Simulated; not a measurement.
C2H5AlO2 (SMILES C=C[O][AlH][OH])

The calculation's input:

```
crystal:
  periodic: [false, false, false]
  atoms:
    - { symbol: C, position_ang: [-1.0386, -1.5247, 0.5571] }
    - { symbol: C, position_ang: [0.2262, -1.4909, 0.3374] }
    - { symbol: O, position_ang: [0.94, -0.3456, -0.0088] }
    - { symbol: Al, position_ang: [0.4412, 1.424, -0.2347] }
    - { symbol: O, position_ang: [1.5614, 2.7284, -0.6907] }
    - { symbol: H, position_ang: [-1.5954, -2.3849, 0.7984] }
    - { symbol: H, position_ang: [-1.6495, -0.576, 0.4724] }
    - { symbol: H, position_ang: [0.7978, -2.4103, 0.4251] }
    - { symbol: H, position_ang: [-1.1744, 1.7917, -0.0135] }
    - { symbol: H, position_ang: [1.5743, 2.7373, -1.6397] }
basis:
  gaussian: { orbitals: "6-31G*" }
hamiltonian:
  xc: { name: BHLYP }
  dispersion: d4
relax:
  f_tol: 0.02
  max_steps: 40
scf:
  lower_state_search: "off"
output:
  orbitals: {}
```

Launched as:

```sh
dft run input.yaml --threads 2 --pin off --max-ram 3072MiB --backend cpu --events-out ev --progress --plain --runs-dir out
```

The fields are those of the relaxed geometry.

All numbers below come from RKS BHLYP-D4/6-31G* in the program.

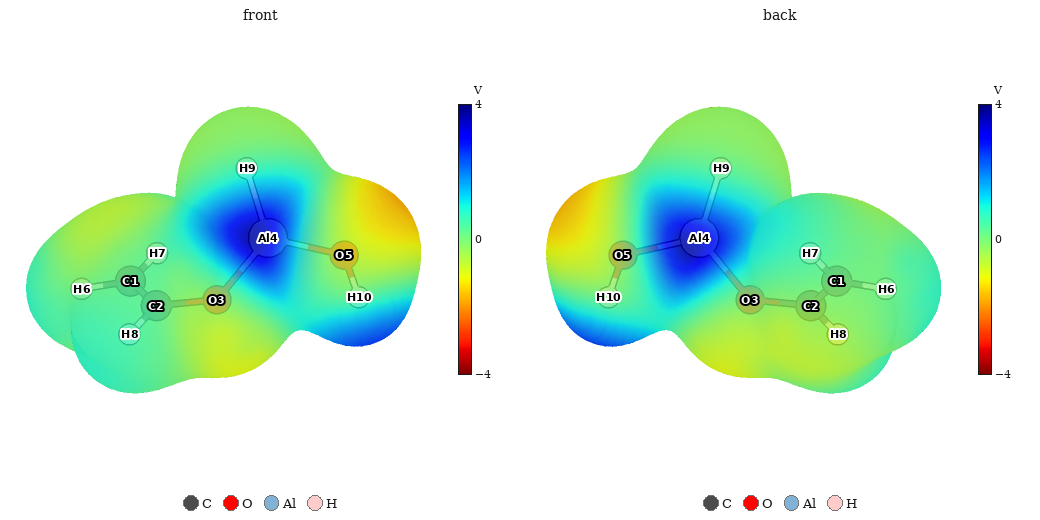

Figure 1. The electrostatic potential painted on the density surface at 0.002 e/bohr³, seen from the front and from behind; the colour scale runs from red (negative) to blue (positive).

**Describe the electrostatic potential map.**

The most negative region (about −1.7 V, or −39 kcal/mol for a unit charge) lies over O5, the most positive (about +3.6 V, or +83 kcal/mol for a unit charge) over Al4. O5 is a likely acceptor of a hydrogen bond.

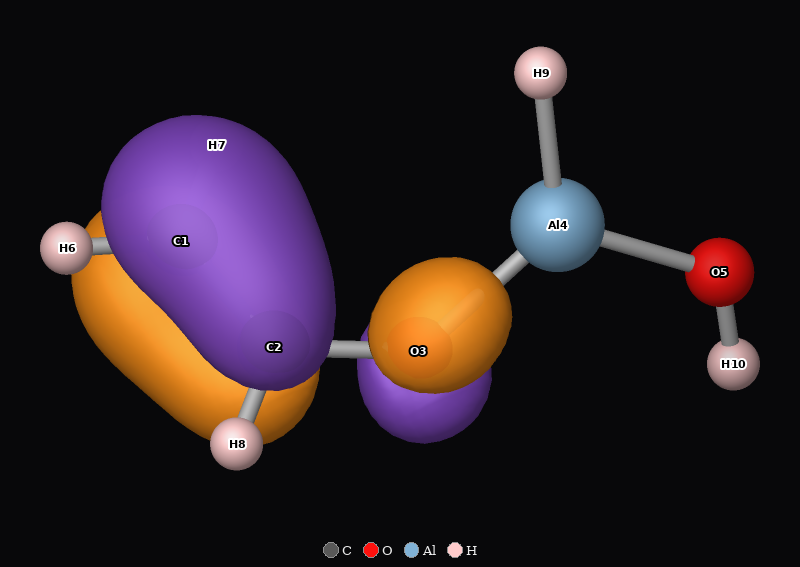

Figure 2. The HOMO at ±0.15 Å⁻³ᐟ² (orange and purple are the two phases), seen across its widest extent.

**Describe this orbital and give its energy.**

By Hirshfeld shares it lies mainly on C1 (about 45 %), C2 (about 25 %) and O3 (about 20 %); π-bonding across C1–C2. Its energy is −7.67 eV.

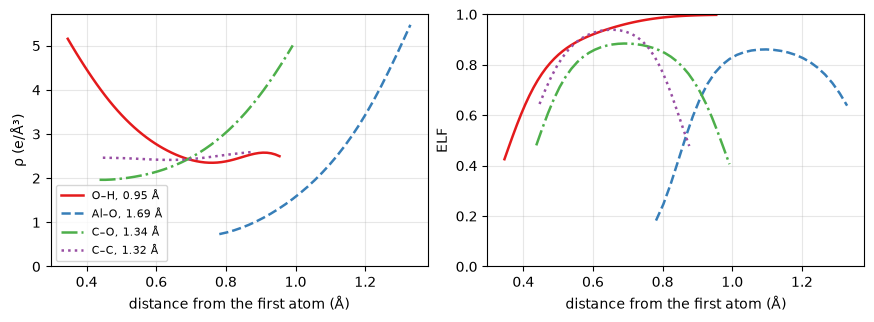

Figure 3. Total electron density and electron localisation function along straight lines between neighbouring atoms. The curves leave out the atomic cores.

**Compare the contacts.**

O–H (0.95 Å): ρ is about 3.6 e/Å³ halfway; the ELF climbs to about 1 towards the hydrogen, as it does in any bond to H (an ordinary covalent bond to hydrogen).
Al–O (1.69 Å): the density is about 0.88 e/Å³ at the midpoint; the ELF peaks at about 0.85 in the valence shell of O, 0.6 Å from its nucleus, and is about 0.40 at the midpoint.
C–O (1.34 Å): ρ is about 2.4 e/Å³ halfway, with its minimum of 2 e/Å³ about 0.5 Å from C; the ELF peaks at about 0.90 between the atoms (a shared but strongly polarised pair).
C–C (1.32 Å): ρ at the midpoint is about 2.4 e/Å³; the ELF peaks at about 0.95 between the atoms (a multiple bond).

The BHLYP-D4/6-31G* relaxation behind this (10 atoms in its input) took 62 s of wall time on 2 threads of Arm Neoverse N1, with a peak memory of 0.17 GiB. The host was shared with other jobs. The program was a development build.
